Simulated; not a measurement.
# Single-point calculation, with input and output: Cs

The run: single-point calculation of Cs (Im-3m, 1 atom in the cell). Method and program: DFT, r2SCAN, plane waves, PAW, no spin polarisation.

Figures and captions count atoms from 1; the log counts them from 0 in places.

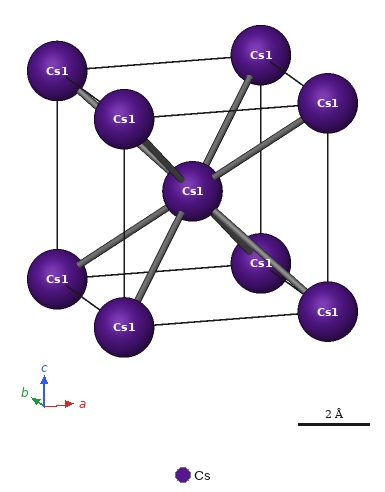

Figure 1. The structure (ball-and-stick view of the cell 2 times as large as that of the calculation, set on its symmetry axes, seen slightly off an axis; atoms are numbered from 1 in the order of the input). An atom can appear more than once, as a periodic image. Near neighbours in the periodic cell (some may lie outside the picture): Cs has 8 Cs at 5.24 Å.

## Input
```yaml
crystal:
  lattice:
    - [-3.0250003415, 3.0250003415, 3.0250003415]
    - [3.0250003415, -3.0250003415, 3.0250003415]
    - [3.0250003415, 3.0250003415, -3.0250003415]
  atoms:
    - { symbol: Cs, position: [0.0, 0.0, 0.0] }
basis:
  ecutwfc: 500
  ecutrho_ratio: 4
kpoints:
  mp_grid: { grid: [4, 4, 4] }
hamiltonian:
  xc: r2scan
scf:
  occupations: { method: cold, width: 0.1 }
output:
  forces: true
  stress: true
  write_density: true
  write_potential: true
  elf: true
  volumetric_format: npy
```

Run on 4 threads of Arm Neoverse V2, 24 GiB of memory available, shared host.

Launch command:
```bash
dft run input.yaml --threads 4 --pin off --max-ram 9216MiB --backend cpu --events-out ev --progress --plain --runs-dir out
```

## The program's output
```
Engine: dft, aarch64-unknown-linux-gnu
Pseudopotentials: kind: paw
Pseudopotential: Cs, paw, valence charge 9, recommended cutoff 500 eV (meta_gga), Cs.paw
Functional definition: r2SCAN
  parameter k0 = 0.174
  parameter k1 = 0.065
  parameter a1 = 4.9479
  exchange = r2scan_x(k0 = k0, k1 = k1, a1 = a1)
  correlation = r2scan_c
Crystal: 1 atoms, lattice volume = 110.723 Å³
Basis set: ecut = 500 eV, 2779 PW (Γ), exchange–correlation on 160×160×160 points (64 copies of the dense FFT grid, shifted against one another)
Bands: 9, of which v1, the nominal top of the filled ones, is band 5 counted from 1 (4 counted from 0)
Symmetry: 48 space group operations
Space group: Im-3m (ITA 229), of the structure as read, at distance tolerance 4.8e-5 Å
k-points: 8 of 64
Non-local potential: Cs, projectors of the file, l = 0: 3, l = 1: 2, l = 2: 2, l = 3: 2
PAW form: soft (Blöchl's): semilocal exchange-correlation on the pseudo side does not see the compensation charge
PAW frozen core: Cs, regenerated for the run's functional (the file was generated under x = pbe(κ = 0.804, μ = 0.2195149727645171), c = pbe(β = 0.06672455060314922))
PAW one-centre angular grid: Cs, 302 points (default); XC on 160 Gauss nodes
Initial density: superposition of atomic densities (neutral atoms: chi_scale 0, normalization atom), corrected by the library's trained network
Initial wavefunctions: pseudopotential atomic-orbital guess
Functional: x = r2scan, c = r2scan; τ floored in thin density (d = 2e-4 eV/Å³)
SCF iter   1: F=—  HF=-5685.858106 eV  |F-HF|=—  |Δ(HF+E_count)|=         —  Δρ=2.10e-3  dr2=4.63e-3  dr2_τ=1.52e-4  ethr=1.77e-3  ⟨swp⟩=6.0  Hψ=605  notcnv=0
preconditioner: auto → Kerker (q_TF=auto, 1.796 Å⁻¹)  [metal: Δε(μ)=0.043 eV  Ē_g=2.812 eV  σ=0.100 eV  W_gap=0.27  n_scr=12 (ndim 8)  ℏωp=3.5 eV  f_vac=0.000  D(μ)=6.41/eV (n_scr^D=54)]
SCF iter   2: F=—  HF=-5685.858790 eV  |F-HF|=—  |Δ(HF+E_count)|=   6.84e-4  S|Δr|=    0.00e0  Δρ=1.11e-3  dr2=1.27e-3  dr2_τ=8.31e-5  ethr=5.15e-5  ⟨swp⟩=2.0  Hψ=205  notcnv=0  defer=3
SCF iter   3: F=—  HF=-5685.859212 eV  |F-HF|=—  |Δ(HF+E_count)|=   4.23e-4  S|Δr|=    0.00e0  Δρ=2.00e-4  dr2=7.41e-5  dr2_τ=6.77e-6  ethr=1.41e-5  ⟨swp⟩=2.0  Hψ=111  notcnv=0  defer=3
SCF iter   4: F=—  HF=-5685.859302 eV  |F-HF|=—  |Δ(HF+E_count)|=   9.03e-5  S|Δr|=    0.00e0  Δρ=5.80e-5  dr2=9.07e-6  dr2_τ=2.64e-7  ethr=8.23e-7  ⟨swp⟩=2.0  Hψ=105  notcnv=0  defer=3
SCF iter   5: F=—  HF=-5685.859312 eV  |F-HF|=—  |Δ(HF+E_count)|=   9.49e-6  S|Δr|=    0.00e0  Δρ=7.98e-6  dr2=1.64e-7  dr2_τ=3.24e-9  ethr=1.01e-7  ⟨swp⟩=2.0  Hψ=99  notcnv=0  defer=3
SCF iter   6: F=-5685.859312 eV  HF=-5685.859312 eV  |F-HF|=1.54e-9  |Δ(HF+E_count)|=   1.85e-8  S|Δr|=    0.00e0  Δρ=1.73e-6  dr2=2.91e-9  dr2_τ=2.05e-10  ethr=1.11e-9  ⟨swp⟩=11.9  Hψ=600  notcnv=0
SCF 1 converged in 6 iterations: F = -5685.859312 eV  dr2 = 2.91e-9
  greatest PAW one-centre occupation: 0.916 electrons in one spin orbital (limit 2), on the Cs atom at site 0 (counted from 0), in its partial waves of l = 0
SCF converged after 6 iterations
Stability not checked: this state was not tested for a lower state beside it, because cold or Methfessel-Paxton smearing, or corrected tetrahedra, fill the levels in a way that the test cannot read (fill_not_monotonic; see scf.lower_state_search)
Free energy (F): -5685.859312 eV
Harris-Foulkes:  -5685.859312 eV  (|F-HF|=1.54e-9)
Internal energy: -5685.844538 eV  (E = F + TS)
E sigma→0 (E₀):  -5685.854387 eV
Entropy (-TS):   -0.014774 eV (-14.774 meV/atom)
Fermi energy:    2.532741 eV
--- Per-component energies (eV) ---
  E_band       = -94.934631
  E_kinetic    = 141.068814
  E_local      = -385.767595  (includes V_loc(G=0)·N_el)
  E_nonlocal   = 29.294651
  E_hartree    = 134.617888
  E_xc         = -160.991392
  E_vxc        = -135.731538  (∫ρ·V_xc dr)
  E_paw        = -5093.315384  (= ΣΔE_a)
  E_vpaw       = -19.804523  (= ΣTr[D̂ρ^β])
  E_aug_tail   = -0.000000  (compensation charges beyond the density's cutoff)
  E_vtau       = 6.769156  (kinetic-family band-sum trace: ∫τ·v_τ [+ j·A + Jᵃ·Aᵃ] dr)
  E_ewald      = -350.801398
  E_core_change = 0.049879  (= ΣΔE_core)
  E_smearing   = -0.014774  (= −TS)
  E_closure    = 0.000000  (closes the sum)
  Σ components = -5685.859312   (vs F -5685.859312, Δ=0.00e0)
--- Forces (eV/Å), atoms counted from 1 ---
  atom   1  Cs    -0.00000000    -0.00000000    -0.00000000
  max |Σ_I F_I| component: 2.70e-33 eV/Å
--- Stress (GPa, compression-positive) ---
        0.292485      -0.000000      -0.000000
        0.000000       0.292485       0.000000
       -0.000000      -0.000000       0.292485
  P = ⅓ Tr σ = 0.2925 GPa (2.925 kbar)
--- Band table (eV; the first three rows and the last of 8) ---
  k-point 0: bands = ["-22.2800", "-8.6553", "-8.6553", "-8.6553", "0.6776", "5.3129", "5.3129", "5.3129", "6.2126"]
  k-point 1: bands = ["-22.2756", "-8.7362", "-8.6806", "-8.6558", "1.3830", "4.3665", "4.7158", "6.0385", "6.0629"]
  k-point 2: bands = ["-22.2712", "-8.8136", "-8.7056", "-8.6564", "2.5724", "3.3340", "4.3268", "6.1355", "6.7396"]
  k-point 7: bands = ["-22.2646", "-8.7644", "-8.7644", "-8.7644", "3.0899", "3.0899", "5.8341", "5.8341", "5.8341"]
```

## File rho_z.tsv
```
# z_ang	rho[e/angstrom^3]
# format = dft-planar-average/11
# lattice	-3.025000342	3.025000342	3.025000342
# lattice	3.025000342	-3.025000342	3.025000342
# lattice	3.025000342	3.025000342	-3.025000342
# sites	1
# site	55	0.000000000	0.000000000	0.000000000
0.000000	1.742193e-1
0.130986	1.742919e-1
0.261973	1.740451e-1
0.392959	1.721514e-1
0.523945	1.667550e-1
0.654932	1.562341e-1
0.785918	1.401460e-1
0.916904	1.197299e-1
1.047891	9.752425e-2
1.178877	7.632115e-2
1.309864	5.816136e-2
1.440850	4.390462e-2
1.571836	3.340888e-2
1.702823	2.601140e-2
1.833809	2.095027e-2
1.964795	1.756688e-2
2.095782	1.535688e-2
2.226768	1.395765e-2
2.357754	1.311732e-2
2.488741	1.267321e-2
2.619727	1.253499e-2
2.750713	1.267321e-2
2.881700	1.311732e-2
3.012686	1.395765e-2
3.143673	1.535688e-2
3.274659	1.756688e-2
3.405645	2.095027e-2
3.536632	2.601140e-2
3.667618	3.340888e-2
3.798604	4.390462e-2
3.929591	5.816136e-2
4.060577	7.632115e-2
4.191563	9.752425e-2
4.322550	1.197299e-1
4.453536	1.401460e-1
4.584522	1.562341e-1
4.715509	1.667550e-1
4.846495	1.721514e-1
4.977482	1.740451e-1
5.108468	1.742919e-1
```

## Summary

```json
{"quantity": "outcome", "value": "converged"}
{"quantity": "space group (tolerance 0.01 Å)", "value": "Im-3m (229)"}
{"quantity": "electrons treated", "value": "9"}
{"quantity": "free energy", "value": "−5685.8593 eV"}
{"quantity": "Fermi energy", "value": "2.533 eV"}
{"quantity": "pressure", "value": "0.29 GPa"}
{"quantity": "largest force (length of the vector)", "value": "under 0.001 eV/Å"}
{"quantity": "wall time", "value": "0.93 s (CPU time 3 s)"}
{"quantity": "peak memory", "value": "0.57 GiB"}
```

## Notes

Settings chosen away from the usual ones: kpoints.mp_grid.grid = [4, 4, 4], scf.occupations.method = "cold", scf.occupations.width = 0.1. These settings are looser than, or depart from, a standard set-up, so the numbers are not reference values for this system.
